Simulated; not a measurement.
C₂OF: several calculations on one system

## 1. Relaxation

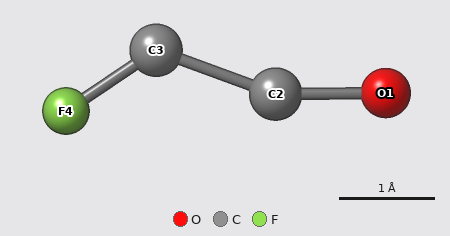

Starting structure of C2OF (multiplicity 2). The picture is a ball-and-stick view, seen at a tilt.

The calculation used UKS PBE0-D4/def2-TZVP.

Input
```yaml
crystal:
  periodic: [false, false, false]
  atoms:
    - {symbol: O, position_ang: [0.960570, -0.789725, 1.257720]}
    - {symbol: C, position_ang: [0.306051, -0.300645, 0.434766]}
    - {symbol: C, position_ang: [-0.096018, 0.591066, -0.481219]}
    - {symbol: F, position_ang: [-1.041595, 0.510321, -1.123621]}
basis:
  gaussian: {orbitals: def2-TZVP}
magnetization: {spin_polarized: true, initial_magnetization: 1}
hamiltonian: {xc: pbe0, dispersion: d4}
relax: {f_tol: 0.005, max_steps: 200, constraints: [{distance: [2, 3]}]}
```

Q: Predict the outcome.

A: After 5 accepted moves (6 points after the start) the energy has fallen by 0.057 eV. The largest force component goes from 0.55 to 0.0021 eV/Å. The line search rejected the trial step at point 3 of the run, counted from 0. The largest move after the best rigid fit is that of F4, 0.080 Å. By element the largest moves are F 0.080 Å, C 0.072 Å, O 0.050 Å. Among the contacts that change: C2–C3 1.340 → 1.328 Å, O1–C2 1.160 → 1.171 Å. Among the angles between lasting bonds that change: C2–C3–F4 125.7° → 134.7°. The run took roughly 40 core-seconds on a shared host.

The structure at the end:

```xyz
4

O     1.0027   -0.7680    1.2737
C     0.2979   -0.3290    0.4484
C    -0.1329    0.5313   -0.4669
F    -1.0387    0.5767   -1.1675
```

The end point in the same view:

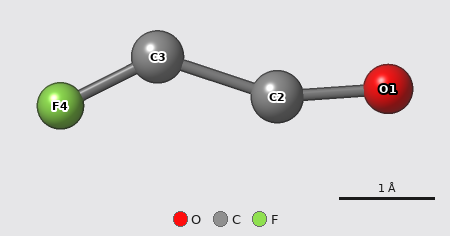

## 2. Relaxation

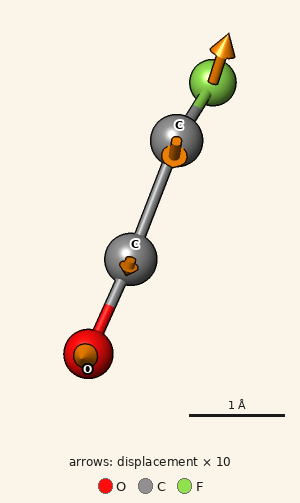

This is a constrained relaxation of C2OF (multiplicity 2). The starting structure is drawn; orange arrows show the displacements, magnified 10 times. The two geometries are superimposed by the best rigid fit.

Style: ball-and-stick. Shown from a free direction.

These are results of UKS PBE0-D4/def2-TZVP, not measurements.

Input file:
```yaml
crystal:
  periodic: [false, false, false]
  atoms:
    - {symbol: O, position_ang: [0.960570, -0.789725, 1.257720]}
    - {symbol: C, position_ang: [0.306051, -0.300645, 0.434766]}
    - {symbol: C, position_ang: [-0.096018, 0.591066, -0.481219]}
    - {symbol: F, position_ang: [-1.078725, 0.507150, -1.148847]}
basis:
  gaussian: {orbitals: def2-TZVP}
magnetization: {spin_polarized: true, initial_magnetization: 1}
hamiltonian: {xc: pbe0, dispersion: d4}
relax: {f_tol: 0.005, max_steps: 200, constraints: [{distance: [2, 3]}]}
```

**What did the optimiser do to the structure, and how much energy did it gain?**

The energy falls by 2.81 kJ/mol in 5 accepted moves (6 points after the start). Largest force component: 0.36 eV/Å at the start, 0.00054 eV/Å at the end. The line search rejected the trial step at point 3 of the run, counted from 0. F4 moves most after the best rigid fit: 0.060 Å. By element the largest moves are F 0.060 Å, C 0.054 Å, O 0.037 Å. Near-neighbour distances that change, for instance: C2–C3 1.340 → 1.330 Å, O1–C2 1.160 → 1.167 Å. Bond angles that change, for instance: C2–C3–F4 125.7° → 132.4°.

## 3. Scan

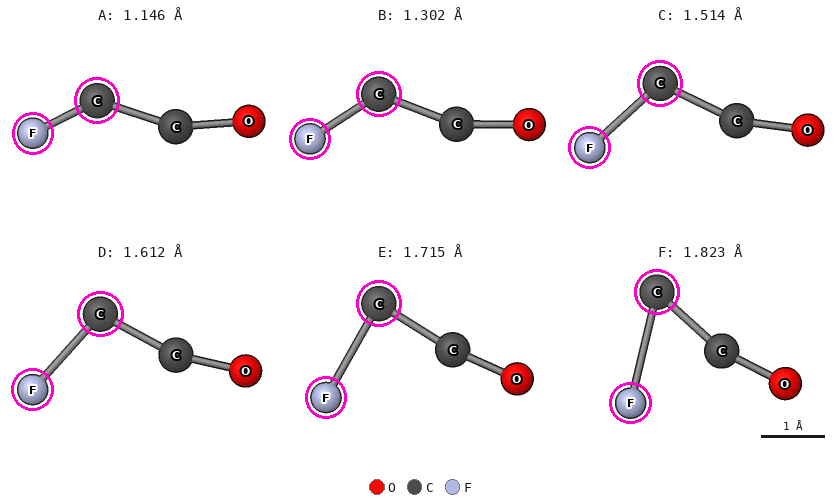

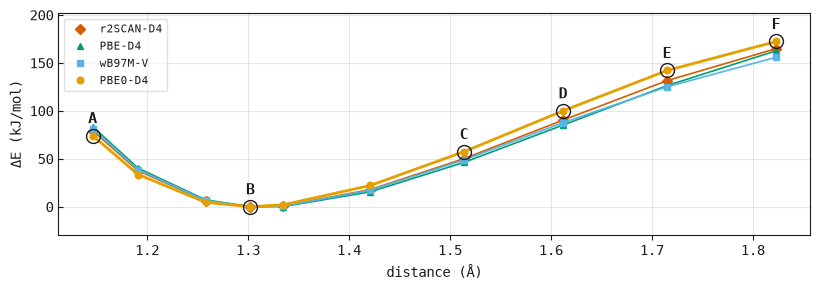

A scan of C₂OF (multiplicity 2): the C–F bond length is varied, with all other coordinates relaxed. The lettered frames are marked on the plot, at the values of PBE0-D4. The picture is a ball-and-stick view, seen face on. The ringed atoms are those of the scanned coordinate.

Levels of theory: PBE0-D4, wB97M-V, PBE-D4, r2SCAN-D4 (def2-TZVPP), on geometries relaxed under the constraint at PBE0-D4/def2-TZVP. Energies are counted from the PBE0-D4/def2-TZVP minimum geometry at the same level.

> What does the scan show?

With PBE0-D4: of the computed points the lowest is at the distance 1.302 Å, 0.0 kJ/mol. At the ends of the scan the energy is 74.2 kJ/mol (1.146 Å) and 172.3 kJ/mol (1.823 Å). The curvature at the lowest point is about 45 eV/Å² (7.2 mdyn/Å). The well is steeper on the short side, as for any bond. At 1.823 Å the levels give wB97M-V 155.9 kJ/mol, PBE-D4 162.7 kJ/mol, r2SCAN-D4 164.9 kJ/mol, PBE0-D4 172.3 kJ/mol.

## 4. Scan

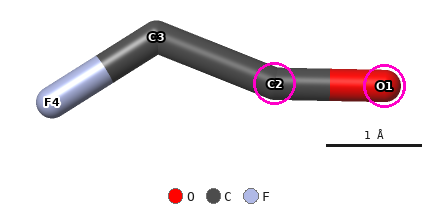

A scan of C₂OF (multiplicity 2): the O1–C2 distance is varied, with the rest of the molecule carried along rigidly. The picture shows the minimum geometry. The ringed atoms are those of the scanned coordinate. The picture is a stick view, seen face on.

Computed with an electronic-structure code: wB97M-V, PBE0-D4, r2SCAN-D4, CCSD(T), basis def2-TZVPP, on geometries moved rigidly from the minimum at PBE0-D4/def2-TZVP. Coupled cluster with a frozen core. Energies are counted from the PBE0-D4/def2-TZVP minimum geometry at the same level.

```xyz
4

O     0.9606   -0.7897    1.2577
C     0.3061   -0.3006    0.4348
C    -0.0960    0.5911   -0.4812
F    -1.1706    0.4993   -1.2113
```

**What energies does the calculation give (the distance: 1.044, 1.067, 1.101, 1.141, 1.160, 1.185, 1.233, 1.283, 1.336, 1.392 Å)?**

Energies in eV.

```tsv
distance (Å)	wB97M-V	PBE0-D4	r2SCAN-D4	CCSD(T)
1.044	0.887	0.893	0.966	0.987
1.067	0.536	0.541	0.600	0.612
1.101	0.197	0.199	0.237	0.237
1.141	0.017	0.018	0.030	0.029
1.160	0.000	0.000	0.000	0.000
1.185	0.032	0.030	0.014	0.015
1.233	0.232	0.229	0.181	0.184
1.283	0.584	0.578	0.498	0.508
1.336	1.061	1.052	0.939	0.956
1.392	1.631	1.619	1.474	1.494
```

With wB97M-V: of the computed points the lowest is at the distance 1.160 Å, 0.000 eV. The curvature at the lowest point is about 100 eV/Å² (16 mdyn/Å). The well is steeper on the short side, as for any bond. At 1.392 Å the levels give r2SCAN-D4 1.474 eV, CCSD(T) 1.494 eV, PBE0-D4 1.619 eV, wB97M-V 1.631 eV. Closest to CCSD(T) there is r2SCAN-D4. The T1 diagnostic reaches 0.084, so the single-reference result is less sure there.

The computed profile:

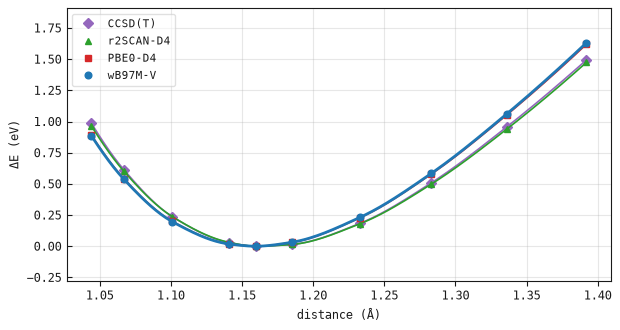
